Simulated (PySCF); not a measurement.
```csv
atom,x (Å),y (Å),z (Å)
B,2.5773,-0.5716,-1.3048
C,1.2917,0.2772,-1.4134
B,0.7742,0.4535,0.0674
B,-0.8058,0.1308,0.5277
C,-1.9103,1.2545,0.5533
C,-1.2142,-1.3349,0.9436
H,2.5899,-1.7417,-1.6198
H,3.5845,-0.0871,-0.8401
H,0.5265,-0.0529,-2.1276
H,1.5968,1.3305,-1.5986
H,1.5835,0.8423,0.8911
H,-2.9366,0.8697,0.4379
H,-1.8523,1.6742,1.5779
H,-1.7537,2.1001,-0.1328
H,-1.6145,-1.7839,0.0121
H,-0.4013,-1.9936,1.2829
H,-2.0409,-1.3635,1.6723
```

Geometry: PBE0-D3(BJ)/def2-SVP.

Computed with PySCF, CAM-B3LYP/def2-SVPD, SCF density, gas phase.

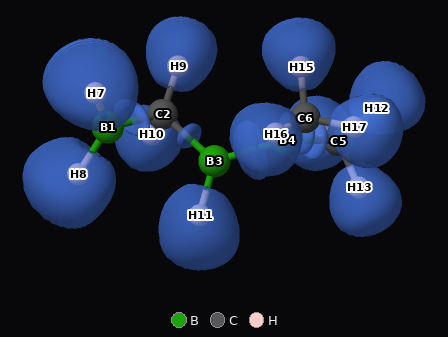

C3H11B3 (SMILES BCBB(C)C). Isosurface of the electron localisation function at 0.9 (blue), seen from one side. Only the valence region is drawn (cores and ρ < 0.01 e/Å³ removed).

### What do the ELF domains correspond to?

At this value the surface marks out one region between bonded B–B atoms (shared pairs), four regions between bonded B–C atoms (shared pairs) and eleven regions around hydrogen nuclei. Along the contacts the grid gives the following. C–B (1.54 Å): the ELF peaks at about 0.95 between the atoms (localised, covalent bonding). B–B (1.68 Å): the ELF peaks at about 1 between the atoms: a shared electron pair.

Cost: the TDDFT CAM-B3LYP/def2-SVPD run behind this (17 atoms in its input) took 96 s (wall time) on one thread of Arm Neoverse V2, with a peak memory of 1.1 GiB. The host was shared with other jobs.
